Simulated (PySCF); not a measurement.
Input

```
{"job": {"kind": "nmr", "xc": "PBE0", "basis": "pcSseg-1", "pop": false}, "charge": 0, "multiplicity": 1}
Si    -2.257400    -0.173700    -0.484700
C     -0.516000    -0.581300     0.152100
Si     0.896200     0.401700    -0.651500
P      2.812300    -0.344500     0.252000
H     -2.563000     1.229800    -0.205400
H     -3.231700    -1.028600     0.199100
H     -2.320200    -0.414300    -1.926100
H     -0.489100    -0.426400     1.231900
H     -0.322700    -1.644200     0.000100
H      0.981600     0.137000    -2.092200
H      0.703400     1.845100    -0.453200
H      2.693300     0.375500     1.426400
H      3.608800     0.624500    -0.327500
```

Command:

```sh
OMP_NUM_THREADS=1 python probes_run.py task.json out
```

Geometry: GFN2-xTB, NEB image 0 of 0 to 8.

Level of theory: PBE0/pcSseg-1, SCF density, gas phase, non-relativistic in PySCF.

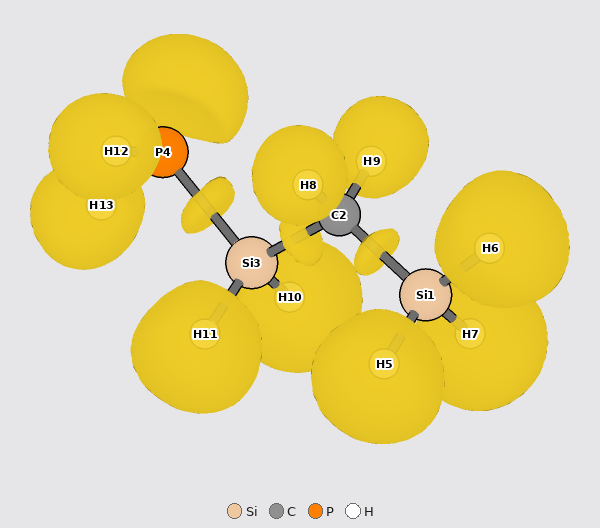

CH$_{9}$PSi$_{2}$ (SMILES [SiH3]C[SiH2]P). Isosurface of the electron localisation function at 0.9 (yellow), seen at a tilt. Core shells and regions of very low density are left out.

Where are the electrons localised?

The surface consists of two regions between bonded C–Si atoms (shared pairs), one region between bonded P–Si atoms (shared pairs), nine regions around hydrogen nuclei and one lobe on P, pointing away from the bonds (lone pairs).

Values along some short contacts:
C–Si (1.90 Å): the ELF peaks at about 0.95 between the atoms; a shared electron pair. Si–P (2.25 Å): the ELF peaks at about 0.95 between the atoms: a covalent bond.

The PBE0/pcSseg-1 NMR shielding run behind this (13 atoms in its input) took 12 s of wall time on one thread of Arm Neoverse V2, with a peak memory of 0.66 GiB. The host was shared with other jobs.
